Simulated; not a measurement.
# Geometry relaxation, with input and output: MgO$_{2}$ (part 1 of 2)

- system: MgO$_{2}$ (6 atoms in the cell)
- method: DFT PBEsol, scalar-relativistic, plane waves, PAW, no spin polarisation

The structure was built on a prototype by a generator; it need not be a known phase.

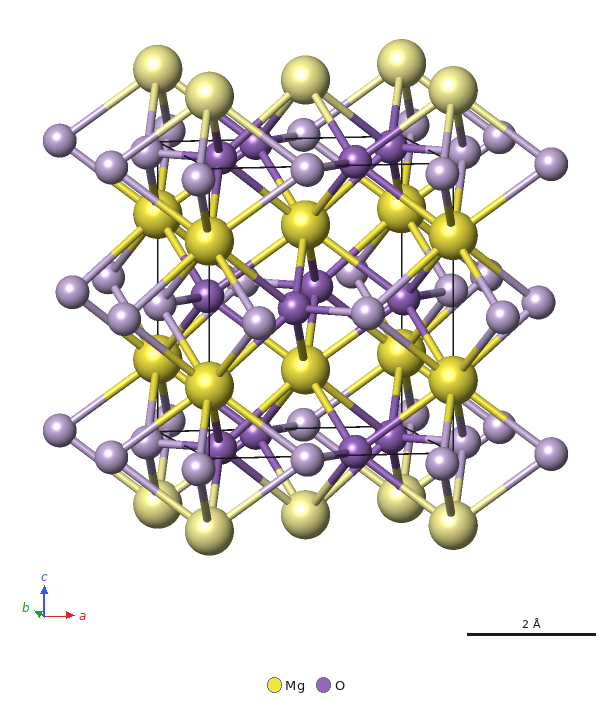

*The input geometry (ball-and-stick view of the cell 2 times as large as that of the calculation, set on its symmetry axes, seen slightly off an axis; neighbours outside the cell are drawn fainter).*

Near neighbours in the crystal (not all of them lie inside the picture): Mg has 8 O at 1.93 Å; O has 4 Mg at 1.93 Å and 1 O at 1.37 Å.

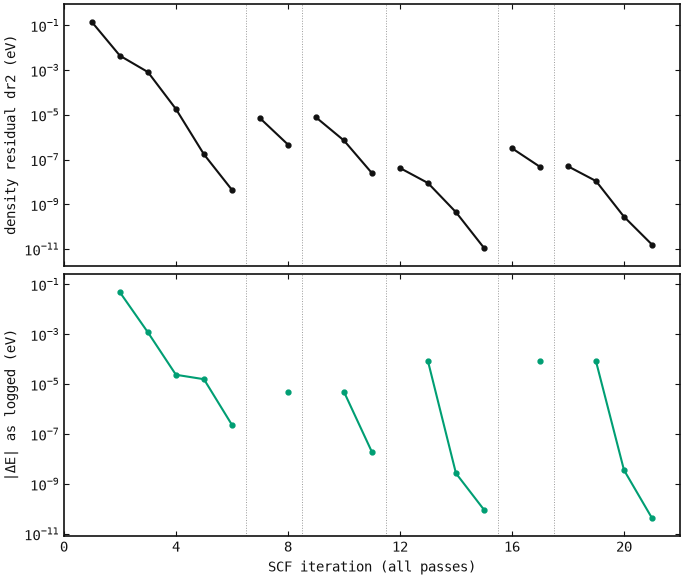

*Convergence of the self-consistent field: density residual dr2 and size of the energy change against the SCF iteration. The dotted lines part the SCF passes of the relaxation: geometry steps, rejected trials and re-solves on a re-selected basis.*

The 6 passes take 2 to 6 iterations each, 21 in all.

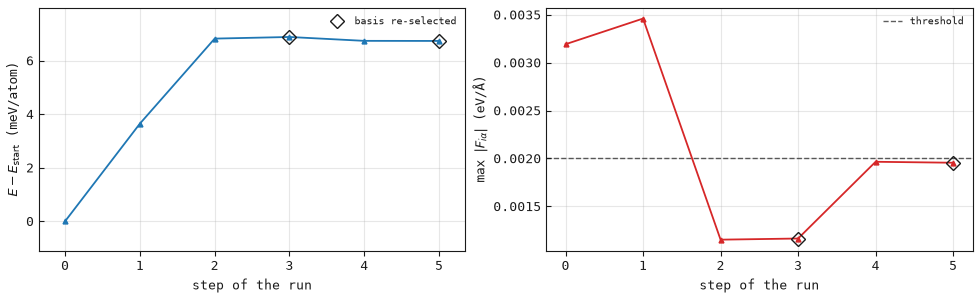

*Progress of the relaxation, step by step (the first geometry is step 0 here and step 1 in the log).*

Over 3 geometry steps the energy rises by 6.7 meV per atom. With the target pressure of 134 GPa, the enthalpy E + pV changes by next to nothing (0.0 meV per atom). The largest force component goes from 0.0032 to 0.002 eV/Å. The pressure goes from 133.10 to 133.99 GPa. 1 further SCF at an unchanged geometry re-selected the plane-wave basis for the new cell. No atom moves by more than 0.005 Å relative to the cell. The volume changes by −0.1 %, with a = b 3.913 → 3.911 Å (−0.1 %), c 4.579 → 4.577 Å (0.0 %). The space group stays I4/mcm (No. 140). The energy change given includes the shifts at the re-selections in mid-walk, which come without any move. A last SCF at the same geometry on a re-selected plane-wave basis shifts the energy by next to nothing (0.0 meV per atom). (Atoms are counted from 1 in the order of the input.)

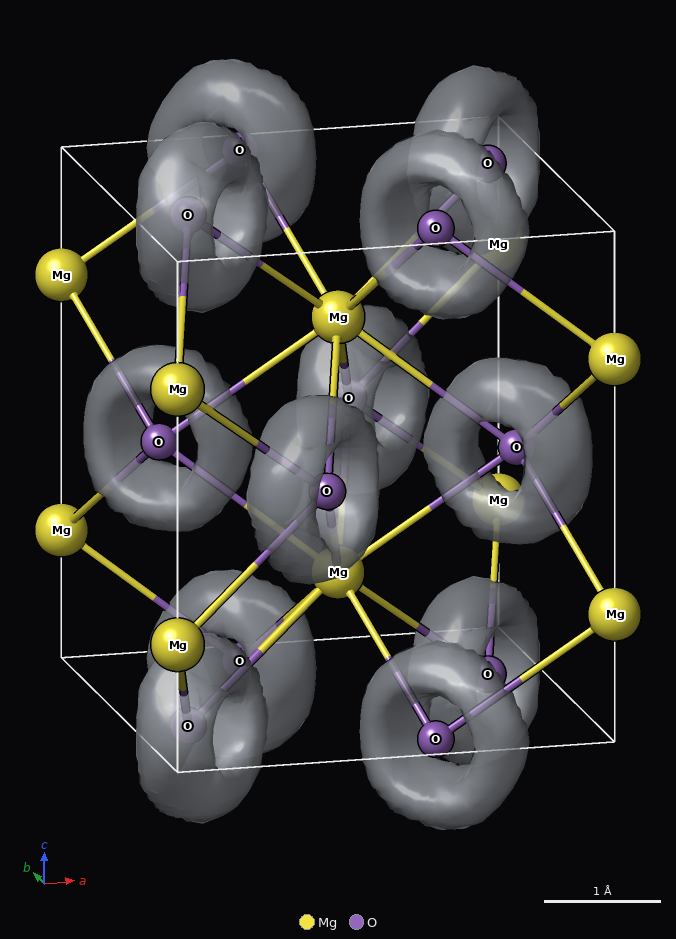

*Isosurface of the ELF at 0.8 (grey), seen slightly off an axis. Core shells and regions of very low density are left out. Sticks mark near contacts. The outline is the cell set on symmetry axes.*

Values along the shortest contacts: O–O (1.37 Å): the ELF peaks at about 0.75 between the atoms (a shared electron pair). Mg–O (1.93 Å): the ELF is about 0.35 at the midpoint. The fields are those of the smooth PAW valence density.

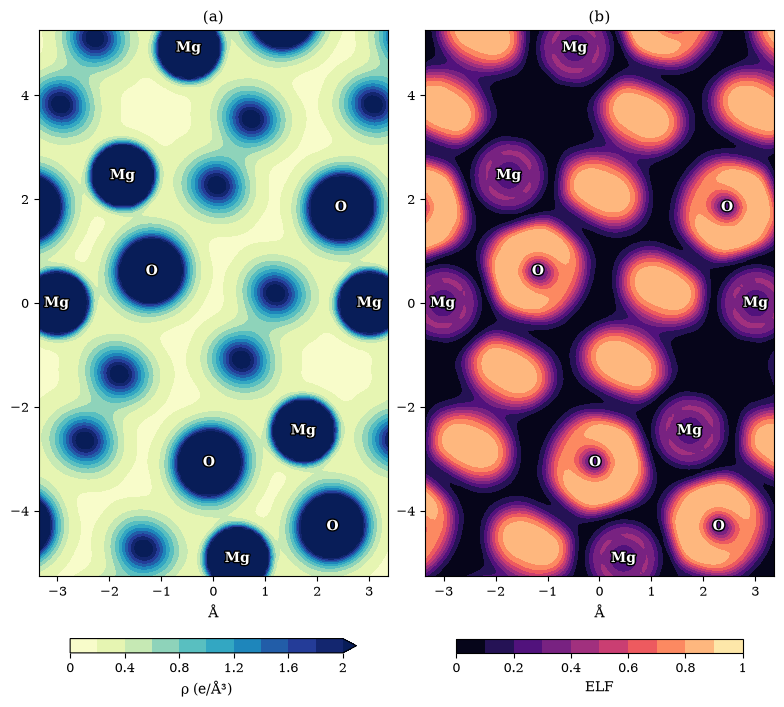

*(a) valence pseudo-density; (b) electron localisation function on the (111) plane of the conventional cell.*

The section cuts through Mg and O sites. Mg–O (1.93 Å): ρ is about 0.51 e/Å³ halfway; the ELF is about 0.35 at the midpoint. Away from the nuclei the density in this plane falls to 0.15 e/Å³ at its lowest.

These pictures come from the run below.

Input:
```yaml
crystal:
  lattice:
    - [-1.9565772231, 1.9565772231, 2.289344254]
    - [1.9565772231, -1.9565772231, 2.289344254]
    - [1.9565772231, 1.9565772231, -2.289344254]
  atoms:
    - { symbol: Mg, position: [0.25, 0.25, 0.0] }
    - { symbol: Mg, position: [0.75, 0.75, 0.0] }
    - { symbol: O, position: [0.1240731019, 0.6240731019, 0.7481462038] }
    - { symbol: O, position: [0.6240731019, 0.8759268981, 0.5] }
    - { symbol: O, position: [0.8759268981, 0.3759268981, 0.2518537963] }
    - { symbol: O, position: [0.3759268981, 0.1240731019, 0.5] }
basis:
  ecutwfc: 420
kpoints:
  mp_grid: { grid: [8, 8, 8] }
hamiltonian:
  xc: pbesol
scf:
  occupations: { method: fixed }
output:
  forces: true
  stress: true
  eigenvalues: true
  write_density: true
  write_potential: true
  elf: true
  volumetric_format: npy
relax:
  adjacent_minimum: "off"
  f_tol: 0.002
  max_steps: 60
  cell: { stress_tol: 0.067, p_target: 134.0 }
```

Launch command:
```bash
dft run input.yaml --threads 2 --pin off --max-ram 5120MiB --backend cpu --events-out ev --progress --plain --runs-dir out
```

Log:
```
Engine: dft, x86_64-unknown-linux-gnu
Pseudopotentials: kind: paw
Pseudopotential: Mg, paw, valence charge 10, recommended cutoff 420 eV (normal), Mg.paw
Pseudopotential: O, paw, valence charge 6, recommended cutoff 420 eV (normal), O.paw
Functional definition: PBEsol
  exchange = pbesol_x
  correlation = pbesol_c
Crystal: 6 atoms, lattice volume = 35.056 Å³
Basis set: ecut = 420 eV, 659 PW (Γ), exchange–correlation on 50×50×50 points (8 copies of the dense FFT grid, shifted against one another)
Bands: 28, of which v1, the nominal top of the filled ones, is band 22 counted from 1 (21 counted from 0)
Symmetry: 16 space group operations
Space group: I4/mcm (ITA 140), of the structure as read, at distance tolerance 3.3e-5 Å
k-points: 59 of 512
Non-local potential: Mg, projectors of the file, l = 0: 3, l = 1: 2, l = 2: 1
Non-local potential: O, projectors of the file, l = 0: 2, l = 1: 2, l = 2: 1
PAW form: soft (Blöchl's): semilocal exchange-correlation on the pseudo side does not see the compensation charge
PAW frozen core: Mg, regenerated for the run's functional, and the local potential with it (the file was generated under x = pbe(κ = 0.804, μ = 0.2195149727645171), c = pbe(β = 0.06672455060314922))
PAW frozen core: O, regenerated for the run's functional, and the local potential with it (the file was generated under x = pbe(κ = 0.804, μ = 0.2195149727645171), c = pbe(β = 0.06672455060314922))
PAW one-centre angular grid: Mg, 110 points (default); XC on 64 Gauss nodes
PAW one-centre angular grid: O, 110 points (default); XC on 64 Gauss nodes
Initial density: superposition of atomic densities (neutral atoms: chi_scale 0, normalization atom), corrected by the library's trained network
Initial wavefunctions: pseudopotential atomic-orbital guess
Functional: x = pbesol(κ = 0.804, μ = 0.12345679012345678), c = pbesol(β = 0.046)
SCF iter   1: F=—  HF=-6061.746966 eV  |F-HF|=—  |Δ(HF+E_count)|=         —  Δρ=2.70e-2  dr2=1.41e-1  ethr=1.77e-3  ⟨swp⟩=4.8  Hψ=6474  notcnv=0  defer=235
preconditioner: auto → none  [insulator: Δε(μ)=4.057 eV  Ē_g=20.109 eV  n_scr=14 (ndim 8)  ℏωp=33.2 eV  f_vac=0.000  ε∞_Penn≈3.7]
SCF iter   2: F=—  HF=-6061.698975 eV  |F-HF|=—  |Δ(HF+E_count)|=   4.80e-2  Δρ=5.60e-3  dr2=4.41e-3  ethr=3.20e-4  ⟨swp⟩=2.0  Hψ=2819  notcnv=0  defer=236
SCF iter   3: F=—  HF=-6061.697788 eV  |F-HF|=—  |Δ(HF+E_count)|=   1.19e-3  Δρ=2.56e-3  dr2=8.19e-4  ethr=1.00e-5  ⟨swp⟩=3.1  Hψ=2860  notcnv=0  defer=236
SCF iter   4: F=—  HF=-6061.697764 eV  |F-HF|=—  |Δ(HF+E_count)|=   2.38e-5  Δρ=3.91e-4  dr2=1.82e-5  ethr=1.86e-6  ⟨swp⟩=2.5  Hψ=2881  notcnv=0  defer=236
SCF iter   5: F=—  HF=-6061.697780 eV  |F-HF|=—  |Δ(HF+E_count)|=   1.58e-5  Δρ=4.25e-5  dr2=1.72e-7  ethr=4.13e-8  ⟨swp⟩=2.7  Hψ=2877  notcnv=0  defer=96
SCF iter   6: F=-6061.697780 eV  HF=-6061.697780 eV  |F-HF|=5.69e-10  |Δ(HF+E_count)|=   2.34e-7  Δρ=6.09e-6  dr2=4.44e-9  ethr=2.27e-10  ⟨swp⟩=12.9  Hψ=12083  notcnv=0
SCF 1 converged in 6 iterations: F = -6061.697780 eV  dr2 = 4.44e-9
  greatest PAW one-centre occupation: 1.001 electrons in one spin orbital (limit 2), on the Mg atom at site 1 (counted from 0), in its partial waves of l = 1
relax step   1: F+E_penalty+E_count = -6061.69777999 eV  Δ(F+E_penalty+E_count) = +0.000e0 eV  max|allowed force component| = 3.192e-3 eV/Å  Δτ_max = 0.0000 Å  P = +133.096 GPa  Ω = 35.056 Å³  (6 SCF iters, dr2 threshold 1.00e-7 eV, accepted)
Crystal: 6 atoms, lattice volume = 35.030 Å³
Initial density: handed on by an earlier stage of this run
Initial wavefunctions: those handed on with the density
iter 1 solved again at ethr=1.78e-8 eV; its pass at ethr=3.10e-3 eV (dr2=7.85e-6 eV) is discarded
SCF iter   1: F=—  HF=-6061.675902 eV  |F-HF|=—  |Δ(HF+E_count)|=         —  Δρ=1.89e-4  dr2=7.13e-6  ethr=1.78e-8  ⟨swp⟩=2.0  Hψ=6427  notcnv=0  defer=93
preconditioner: auto → none  [insulator: Δε(μ)=4.132 eV  Ē_g=20.206 eV  n_scr=14 (ndim 8)  ℏωp=33.2 eV  f_vac=0.000  ε∞_Penn≈3.7]
SCF iter   2: F=-6061.675907 eV  HF=-6061.675907 eV  |F-HF|=1.56e-7  |Δ(HF+E_count)|=   4.89e-6  Δρ=5.07e-5  dr2=4.70e-7  ethr=1.36e-9  ⟨swp⟩=9.6  Hψ=12569  notcnv=0
SCF 2 converged in 2 iterations: F = -6061.675907 eV  dr2 = 4.70e-7
relax step   2: F+E_penalty+E_count = -6061.67590657 eV  Δ(F+E_penalty+E_count) = +2.187e-2 eV  max|allowed force component| = 3.460e-3 eV/Å  Δτ_max = 0.0000 Å  P = +133.588 GPa  Ω = 35.030 Å³  energy of the carried Pulay correction = +2.410e-4 eV  (2 SCF iters, dr2 threshold 6.00e-7 eV, accepted)
Crystal: 6 atoms, lattice volume = 35.007 Å³
iter 1 solved again at ethr=1.84e-8 eV; its pass at ethr=3.10e-3 eV (dr2=8.08e-6 eV) is discarded
SCF iter   1: F=—  HF=-6061.656849 eV  |F-HF|=—  |Δ(HF+E_count)|=         —  Δρ=1.99e-4  dr2=7.77e-6  ethr=1.84e-8  ⟨swp⟩=2.1  Hψ=6397  notcnv=0  defer=89
preconditioner: auto → none  [insulator: Δε(μ)=4.133 eV  Ē_g=20.214 eV  n_scr=14 (ndim 8)  ℏωp=33.2 eV  f_vac=0.000  ε∞_Penn≈3.7]
SCF iter   2: F=—  HF=-6061.656854 eV  |F-HF|=—  |Δ(HF+E_count)|=   4.95e-6  Δρ=6.77e-5  dr2=7.14e-7  ethr=1.77e-8  ⟨swp⟩=2.1  Hψ=2200  notcnv=0  defer=89
SCF iter   3: F=-6061.656854 eV  HF=-6061.656854 eV  |F-HF|=8.43e-9  |Δ(HF+E_count)|=   1.90e-8  Δρ=1.55e-5  dr2=2.48e-8  ethr=1.29e-9  ⟨swp⟩=10.5  Hψ=12201  notcnv=0
SCF 3 converged in 3 iterations: F = -6061.656854 eV  dr2 = 2.48e-8
relax step   3: F+E_penalty+E_count = -6061.65685380 eV  Δ(F+E_penalty+E_count) = +1.905e-2 eV  max|allowed force component| = 1.152e-3 eV/Å  Δτ_max = 0.0001 Å  P = +134.005 GPa  Ω = 35.007 Å³  energy of the carried Pulay correction = +4.504e-4 eV  (3 SCF iters, dr2 threshold 5.69e-7 eV, accepted)
Basis set: ecut = 420 eV, 659 PW (Γ), exchange–correlation on 48×48×48 points (8 copies of the dense FFT grid, shifted against one another)
Initial wavefunctions: pseudopotential atomic-orbital guess (no wavefunctions were taken with the density)
iter 1 solved again at ethr=2.00e-8 eV; its pass at ethr=3.10e-3 eV (dr2=8.81e-6 eV) is discarded
```

Time and hardware: the PBEsol cell relaxation behind this (6 atoms in its input) took 7.8 s on 2 threads of Intel Xeon Platinum 8488C (Sapphire Rapids), with a peak memory of 0.41 GiB. The host was shared, and the program was a development build.
